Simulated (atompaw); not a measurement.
## Pseudopotential generation, with input and output: F

Fluorine (F, Z = 9), core [He], reference valence 2s2 2p5, valence charge 7. Level asked for: PAW (atompaw) potential, PBEsol, scalar-relativistic, made with atompaw 4.2.0.5.

## Input file
```
F 9
GGA-PBESOL scalarrelativistic loggrid 1500 logderivrange -4 5 226
2 2 0 0 0 0
2 1 5
0 0 0
c
v
v
2
0.90 0.65 0.70 0.65
y
-1.1
n
y
3.75
n
y
0.05
y
1.85
n
custom polynom2 7 10 vanderbiltortho besselshape
3 0 vpsmatchnc
0.70
0.90
0.90
0.90
0.90
0.70
```

The lines that ask for output files, and the closing END, are left off the end of the input.

Hardware: 1 CPU thread, shared host.

Run as:
```bash
atompaw < F.input > F.log
```

## Log
```
 Completed calculations for F (AE)

 Exchange-correlation type: GGA, Perdew-Burke-Ernzerhof modified (PBEsol)

 Radial integration grid is logarithmic
 r0 =   8.4897475E-04 h =   7.6407728E-03   n =      1500 rmax =   8.0000000E+01

 Scalar relativistic calculation

 AEatom converged in  29 iterations
   nz     =   9.00
   delta  =       4.489398853417E-17

 All Electron Orbital energies:
  n  l      occupancy      energy
  1  0      2.0000000E+00 -4.8594604E+01
  2  0      2.0000000E+00 -2.1844208E+00
  2  1      5.0000000E+00 -8.1229650E-01

 Total energy
   Total                    :     -198.89592577441414

 ---
 Completed calculations for F (SC)

 Exchange-correlation type: GGA, Perdew-Burke-Ernzerhof modified (PBEsol)

 Radial integration grid is logarithmic
 r0 =   8.4897475E-04 h =   7.6407728E-03   n =      1500 rmax =   8.0000000E+01

 Scalar relativistic calculation

 SCatom converged in   1 iterations
   nz     =   9.00
   delta  =       3.007421460032E-17

 Valence Electron Orbital energies:
  n  l      occupancy      energy
   2  0      2.0000000E+00 -2.1844208E+00
   2  1      5.0000000E+00 -8.1229650E-01

 Total energy
   Total                    :     -198.89592577394521
   Valence                  :      -58.46774634761883

 PAW parameters:
       lmax =            2
         rc =   0.90119107382328778
        irc =          913
   rc_shape =   0.65356913788120807
    rc_vloc =   0.70015490241366973
    rc_core =   0.65356913788120807
   Vloc: VPS match (norm-conservation) with l= 3;e=   0.0000E+00
   Projector type: improved polynomial pseudization + Vanderbilt ortho.
   Bessel compensation charge shape zeroed at   6.5357E-01

 Number of basis functions     6
 No.   n  nodes  l      Energy         Cp coeff         Occ
  1    2    1    0   -0.2184421E+01 -0.5144764E+01  0.2000000E+01
  2  999    2    0   -0.1100000E+01 -0.3802052E+01  0.0000000E+00
  3    2    0    1   -0.8122965E+00 -0.1129196E+04  0.5000000E+01
  4  999    1    1    0.3750000E+01 -0.8353941E+02  0.0000000E+00
  5  999    0    2    0.5000000E-01 -0.1585017E+01  0.0000000E+00
  6  999    1    2    0.1850000E+01 -0.4623675E-02  0.0000000E+00

 Eigenvalues of overlap operator (in the basis of projectors):
    1       -1.82680701E+01
    2       -2.73437500E-01
    3       -2.18019929E-01
    4        1.18715056E+02
    5        9.54760888E+03
    6        1.64895684E+13

The overlap operator has at least one negative eigenvalue!
It might be not positive definite...
Program is stopping.
This probably means that your projectors are too similar
or that your PAW basis is incomplete.
Advice: try to change your input parameters (f.i. : reference energies).
```

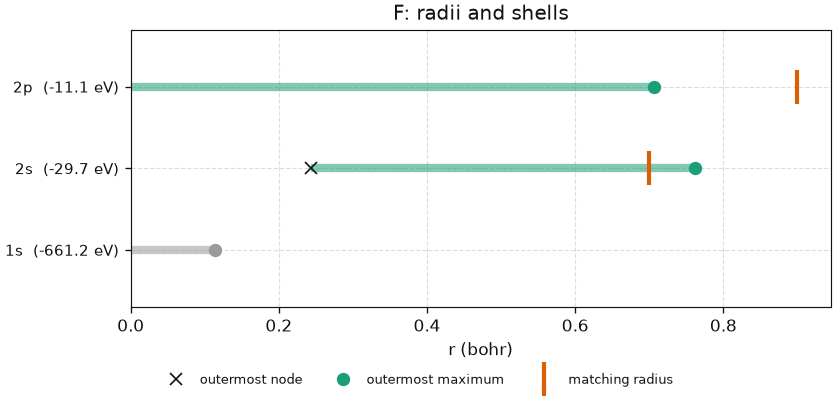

Outer shells of the all-electron reference atom: each bar runs from the outermost node (or the nucleus) to the outermost maximum of u(r); the tick is the radius chosen for the pseudo-wave. Shells without a tick have no pseudo-wave of their own. Levels, nodes and maxima are from ld1.x, scalar-relativistic.

- Radii against the shells: 2s: 0.70 bohr, between node and maximum; 2p: 0.90 bohr, outside the maximum.

## Outcome

```
 quantity                value
  outcome  ended with an error
wall time                1.2 s
```

## Diagnosis

The generator stopped with the message “atompaw: The overlap operator has at least one negative eigenvalue!”. In words: the overlap operator built from these waves and projectors is not positive definite.
